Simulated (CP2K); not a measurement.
# C 1s spectrum of propiolic acid

The C K edge of one free molecule of propiolic acid (C₃H₂O₂), computed by linear-response time-dependent DFT in CP2K (PBE with 45 % exact exchange, aug-cc-pVDZ basis) at a relaxed geometry; the core level is corrected by the GW2X method. Each line is drawn as a Gaussian of 0.6 eV full width. Dashed lines mark the ionisation thresholds.

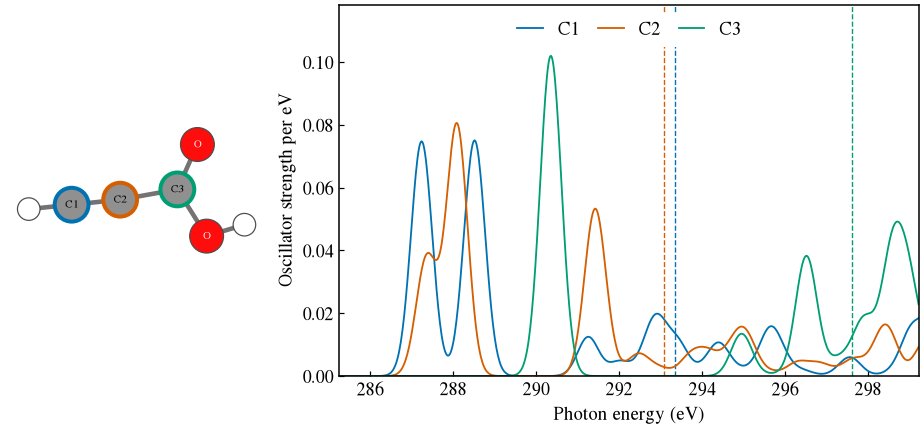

The first maxima lie at 287.2 eV for C1 (bonded to C and H), 287.4 eV for C2 (bonded to two C) and 290.4 eV for C3 (bonded to C and two O). The level of C3 is the deepest: its ionisation energy, 297.6 eV, exceeds that of C2 by 4.5 eV. C 1s lines computed in this way lie anywhere from about right to 2.5 eV too high, depending on the molecule; vibrations are left out. Above the threshold the continuum is cut into single lines by the finite basis, so their positions mean little.

The run (CP2K, core-level spectrum, PBEh(45%), all-electron, C3H2O2, 7 atoms, basis aug-cc-pVDZ) took 23 s on 2 threads of Arm Neoverse V1, shared host.
